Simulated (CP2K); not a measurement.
# revPBE-D3(BJ)/TZV2P-MOLOPT-PBE-GTH (core potential) run of SiH3I (SMILES [SiH3]I)

What is the vertical singlet–triplet gap of SiH3I at revPBE-D3(BJ)/TZV2P-MOLOPT-PBE-GTH (core potential)? 

The results are computed with CP2K 2026.2.

1 further run of the same task is left out (set aside as unsound or not needed).

**1. The system as given**

The species is SiH3I (5 atoms), meant as a singlet with charge 0. As SMILES, `[SiH3]I`. The shape is that of a PBE0-D4/def2-TZVP optimisation.

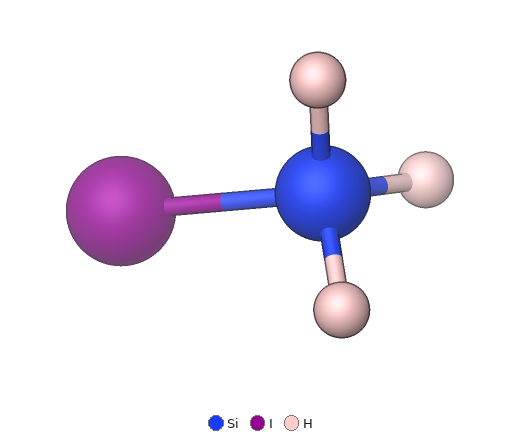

Viewed from a chosen angle; silicon blue, iodine purple, hydrogen pink.

**2. A single-point energy at revPBE-D3(BJ)/TZV2P-MOLOPT-PBE-GTH (core potential)**

Input file molecule.inp:

```
&GLOBAL
  PROJECT_NAME molecule
  RUN_TYPE ENERGY
  PRINT_LEVEL MEDIUM
&END
&FORCE_EVAL
  METHOD QS
  &DFT
    BASIS_SET_FILE_NAME BASIS_MOLOPT_UZH
    POTENTIAL_FILE_NAME POTENTIAL_UZH
    &QS
      METHOD GPW
      EPS_DEFAULT 1.0E-10
    &END
    &MGRID
      CUTOFF 400
      REL_CUTOFF 50
      NGRIDS 4
    &END
    &POISSON
      PERIODIC NONE
      POISSON_SOLVER MULTIPOLE
    &END
    &SCF
      SCF_GUESS ATOMIC
      EPS_SCF 1.0E-06
      MAX_SCF 50
      &OT
        MINIMIZER DIIS
        PRECONDITIONER FULL_ALL
      &END
      &OUTER_SCF
        EPS_SCF 1.0E-06
        MAX_SCF 10
      &END
    &END
    &XC
      &XC_FUNCTIONAL
        &PBE
          PARAMETRIZATION REVPBE
        &END
      &END
      &VDW_POTENTIAL
        POTENTIAL_TYPE PAIR_POTENTIAL
        &PAIR_POTENTIAL
          TYPE DFTD3(BJ)
          PARAMETER_FILE_NAME dftd3.dat
          REFERENCE_FUNCTIONAL revPBE
          R_CUTOFF 15
        &END
      &END
    &END
    &PRINT
      &MOMENTS
        PERIODIC F
        REFERENCE COM
        MAX_MOMENT 1
      &END
      &MO_CUBES
        NLUMO 3
        NHOMO -1
        WRITE_CUBE F
      &END
      &HIRSHFELD OFF
      &END
    &END
  &END
  &SUBSYS
    &CELL
      ABC 10.1 9.4 9.2
      PERIODIC NONE
    &END
    &COORD
      Si    -0.165600     0.069300    -0.077300
      I      1.907700    -0.923300     0.737800
      H     -1.144400     0.089000     1.033900
      H     -0.671300    -0.755700    -1.198400
      H      0.123500     1.447000    -0.537300
    &END
    &TOPOLOGY
      &CENTER_COORDINATES
      &END
    &END
    &KIND Si
      BASIS_SET TZV2P-MOLOPT-PBE-GTH-q4
      POTENTIAL GTH-PBE-q4
    &END
    &KIND I
      BASIS_SET TZV2P-MOLOPT-PBE-GTH-q7
      POTENTIAL GTH-PBE-q7
    &END
    &KIND H
      BASIS_SET TZV2P-MOLOPT-PBE-GTH-q1
      POTENTIAL GTH-PBE-q1
    &END
  &END
&END
```

Command:

```bash
$ OMP_NUM_THREADS=1 cp2k.psmp -i molecule.inp > molecule.out 2>&1
```

What it wrote:

```text
CP2K| version string:                                       CP2K version 2026.2
[...]
 GLOBAL| Method name                                                        CP2K
[...]
 GLOBAL| Run type                                                         ENERGY
[...]
 DFT| Spin restricted Kohn-Sham (RKS) calculation                            RKS
 DFT| Multiplicity                                                             1
[...]
 DFT| Charge                                                                   0
[...]
 FUNCTIONAL| PBE:
[...]
 QS| Method:                                                                 GPW
[...]
 QS| Density cutoff [a.u.]:                                                200.0
[...]
 QS| Relative density cutoff [a.u.]:                                        25.0
[...]
                             - Atoms:                                          5
[...]
                             - Spherical basis functions:                    100
[...]
 Number of electrons:                                                         14
[...]
     1 OT DIIS     0.15E+00    1.1     0.09639479       -16.0417424477 -1.60E+01
[...]
    36 OT DIIS     0.15E+00    1.2     0.00000063       -17.2126598467 -9.48E-11
  *** SCF run converged in    36 steps ***
[...]
  Overlap energy of the core charge distribution:               0.00000003120787
  Self energy of the core charge distribution:                -39.16058968386717
  Core Hamiltonian energy:                                      8.58147942886358
  Hartree energy:                                              17.90425330147083
  Exchange-correlation energy:                                 -4.52941577483379
  Dispersion energy:                                           -0.00838714958916
  Total energy:                                               -17.21265984674784
[...]
                     Mulliken Population Analysis
 #  Atom  Element  Kind  Atomic population                           Net charge
       1     Si       1          3.583404                              0.416596
       2     I        2          7.199334                             -0.199334
       3     H        3          1.073142                             -0.073142
       4     H        3          1.072768                             -0.072768
       5     H        3          1.071352                             -0.071352
 # Total charge                             14.000000                  0.000000
[...]
  Dipole moment [Debye]
    X= -0.1008126E+01 Y=  0.5000363E+00 Z= -0.4075688E+00  Total=      1.1968572
[...]
 WARNING : did not converge in ot_eigensolver
 number of iterations          299  exceeded maximum
 current gradient / target gradient   6.0523394705030084E-005  /    1.0000000000000001E-005
[...]
 HOMO - LUMO gap [eV] :    5.069058
 ENERGY| Total FORCE_EVAL ( QS ) energy [hartree]            -17.212659846747844
[...]
```

Run time: 46 s. Hardware: 1 thread of Arm Neoverse V1, shared host; peak memory 0.76 GiB.

**3. The triplet**

Input file job.inp:

```
&FORCE_EVAL
  METHOD QUICKSTEP
  &DFT
    BASIS_SET_FILE_NAME BASIS_MOLOPT_UZH
    POTENTIAL_FILE_NAME POTENTIAL_UZH
    MULTIPLICITY 3
    UNRESTRICTED_KOHN_SHAM T
    ! Quickstep
    &QS
      METHOD GPW
      EPS_DEFAULT 1.0E-10
    &END
    &MGRID
      CUTOFF 400
      REL_CUTOFF 50
      NGRIDS 4
    &END
    ! no periodic images
    &POISSON
      PERIODIC NONE
      POISSON_SOLVER MULTIPOLE
    &END
    &SCF
      SCF_GUESS ATOMIC
      EPS_SCF 1.0E-06
      MAX_SCF 40
      &OT
        MINIMIZER DIIS
        PRECONDITIONER FULL_SINGLE_INVERSE
      &END
      &OUTER_SCF
        EPS_SCF 1.0E-06
        MAX_SCF 5
      &END
    &END
    &XC
      &XC_FUNCTIONAL
        &PBE
          PARAMETRIZATION REVPBE
        &END
      &END
      &VDW_POTENTIAL
        POTENTIAL_TYPE PAIR_POTENTIAL
        &PAIR_POTENTIAL
          TYPE DFTD3(BJ)
          PARAMETER_FILE_NAME dftd3.dat
          REFERENCE_FUNCTIONAL revPBE
          R_CUTOFF 15
        &END
      &END
    &END
    &PRINT
      &MOMENTS
        PERIODIC F
        REFERENCE COM
        MAX_MOMENT 1
      &END
      &MO_CUBES
        NLUMO 5
        NHOMO -1
        WRITE_CUBE F
      &END
      &HIRSHFELD OFF
      &END
    &END
  &END
  ! structure
  &SUBSYS
    ! box in angstrom
    &CELL
      ABC 10.1 9.4 9.2
      PERIODIC NONE
    &END
    &COORD
      UNIT bohr
      Si    -0.3129386     0.1309580    -0.1460758
      I      3.6050305    -1.7447841     1.3942399
      H     -2.1626026     0.1681856     1.9537878
      H     -1.2685731    -1.4280660    -2.2646478
      H      0.2333812     2.7344337    -1.0153498
    &END
    &TOPOLOGY
      &CENTER_COORDINATES
      &END
    &END
    &KIND Si
      BASIS_SET TZV2P-MOLOPT-PBE-GTH-q4
      POTENTIAL GTH-PBE-q4
    &END
    &KIND I
      BASIS_SET TZV2P-MOLOPT-PBE-GTH-q7
      POTENTIAL GTH-PBE-q7
    &END
    &KIND H
      BASIS_SET TZV2P-MOLOPT-PBE-GTH-q1
      POTENTIAL GTH-PBE-q1
    &END
  &END
&END

&GLOBAL
  PROJECT job
  RUN_TYPE ENERGY
  PRINT_LEVEL MEDIUM
&END
```

Command:

```bash
$ OMP_NUM_THREADS=1 cp2k.psmp job.inp > job.out
```

What it wrote:

```text
CP2K| version string:                                       CP2K version 2026.2
[...]
 GLOBAL| Method name                                                        CP2K
[...]
 GLOBAL| Run type                                                         ENERGY
[...]
 DFT| Spin unrestricted (spin-polarized) Kohn-Sham calculation               UKS
 DFT| Multiplicity                                                             3
[...]
 DFT| Charge                                                                   0
[...]
 FUNCTIONAL| PBE:
[...]
 QS| Method:                                                                 GPW
[...]
 QS| Density cutoff [a.u.]:                                                200.0
[...]
 QS| Relative density cutoff [a.u.]:                                        25.0
[...]
                             - Atoms:                                          5
[...]
                             - Spherical basis functions:                    100
[...]
 Number of electrons:                                                          8
[...]
     1 OT DIIS     0.80E-01    1.9     0.04189861       -16.4606510017 -1.65E+01
[...]
    36 OT DIIS     0.80E-01    2.0     0.00000086       -17.0260586387 -1.85E-08
  *** SCF run converged in    36 steps ***
[...]
  Overlap energy of the core charge distribution:               0.00000003120787
  Self energy of the core charge distribution:                -39.16058968386717
  Core Hamiltonian energy:                                      8.76244047906708
  Hartree energy:                                              17.89361813239581
  Exchange-correlation energy:                                 -4.51314044784562
  Dispersion energy:                                           -0.00838714969444
  Total energy:                                               -17.02605863873647
[...]
                     Mulliken Population Analysis
 #  Atom  Element  Kind  Atomic population (alpha,beta) Net charge  Spin moment
       1     Si       1         2.338529     1.595053     0.066418     0.743476
       2     I        2         4.017247     2.884041     0.098712     1.133207
       3     H        3         0.535092     0.527937    -0.063029     0.007155
       4     H        3         0.566385     0.476687    -0.043072     0.089698
       5     H        3         0.542746     0.516282    -0.059028     0.026464
 # Total charge and spin        8.000000     6.000000     0.000000     2.000000
[...]
  Dipole moment [Debye]
    X=  0.1255390E+01 Y= -0.6896361E+00 Z=  0.3559263E+00  Total=      1.4759012
[...]
 HOMO - LUMO gap [eV] :    0.195616
 ENERGY| Total FORCE_EVAL ( QS ) energy [hartree]            -17.026058638736469
[...]
```

Run time: 2.6 min. Hardware: 1 thread of Arm Neoverse V1, shared host; peak memory 0.96 GiB.

**4. Results**

Level: revPBE-D3(BJ)/TZV2P-MOLOPT-PBE-GTH (core potential).

```
                                        quantity          value
                           singlet: total energy   -17.21266 Eh
                          singlet: dipole moment         1.20 D
                            singlet: HOMO energy       -6.56 eV
                            singlet: LUMO energy       -1.49 eV
                          singlet: HOMO–LUMO gap        5.07 eV
                      singlet: dispersion energy  -22.02 kJ/mol
                           triplet: total energy   -17.02606 Eh
                          triplet: dipole moment         1.48 D
     triplet: HOMO energy (highest over α and β)       -1.92 eV
                      triplet: dispersion energy  -22.02 kJ/mol
                                   triplet: ⟨S²⟩          2.004
vertical energy of the triplet above the singlet       5.078 eV
```

**Reading.** At this shape the triplet lies 5.08 eV (117 kcal/mol) above the singlet.
